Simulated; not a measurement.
# A thicker film of In2O3 (0001) from two thinner ones

In a field along its normal an insulating film takes a dipole p. Written as a length, p/(ε₀AE), it should grow by 1 − 1/ε for each ångström added.

How it was computed: unnamed code, plane waves with PAW datasets (the program's set soft_2), PBE; corundum films relaxed at a bulk in-plane lattice constant near the measured one, then held in weak fields of both signs with a dipole correction (A is the cell's area, E the outer field).

```
    run  distance between the outer atoms (Å)  p/(ε₀AE) (Å)
3 units                                 5.232         6.087
4 units                                 7.849         8.174
6 units                                12.894             ?
```

Q: Estimate the withheld value from the rows shown.

Two rows fix a line: slope = (8.174 − 6.087) / (7.849 − 5.232) = 0.7975, intercept 1.9145. That slope means ε = 1/(1 − 0.7975) = 4.94. At 12.894 it gives 0.7975 × 12.894 + 1.9145 = 12.197 Å, beyond the rows fitted. Rounding of the rows alone allows about ±0.004 Å there; two rows can't show whether the line holds.

The run itself gives 12.204 Å: a miss of +0.007 Å, or 0.1 % of the value. The length is met to within 1 %, though ε is more sensitive than the length: the two thickest films give ε = 4.97.

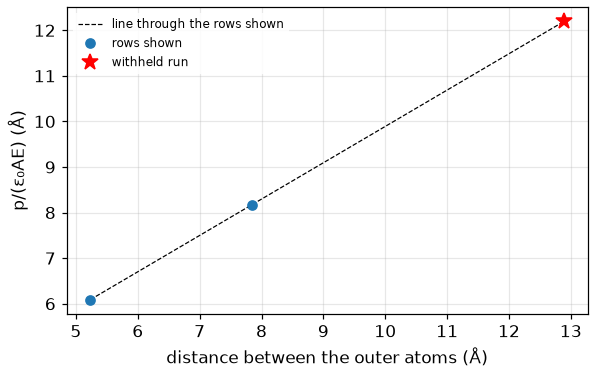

The fit and the withheld run.

**Limits.** This is the electronic response alone. A unit is one step of the cut along the normal (a plane, a pair of planes or a cell), and the layers relax along it, away from their bulk spacing where the functional's lattice constant differs from the one held.

Wall times in the study that this comes from, which may hold more runs than are used here (PBE, In2O3, k-mesh 6×6×1, cutoff 420 eV), all on 4 threads of Intel Xeon at 2.70GHz, shared host:

| run | atoms | runs | wall time |
| --- | --- | --- | --- |
| relaxation of atoms | 15 | 3 | 2 to 2.4 min each |
| SCF | 15 | 2 | 23 to 28 s each |
| relaxation of atoms | 20 | 1 | 3.4 min |
| SCF | 20 | 2 | 35 to 38 s each |
| relaxation of atoms and DOS | 30 | 1 | 8 min |
| SCF | 30 | 2 | 70 to 73 s each |
| relaxation of atoms | 30 | 2 | 4.3 to 4.4 min each |

[Logs are printed without paths, hosts, clocks, repeated set-up lines and the standing remarks that a program may print on its own settings, such as how far it seeks lower states.]
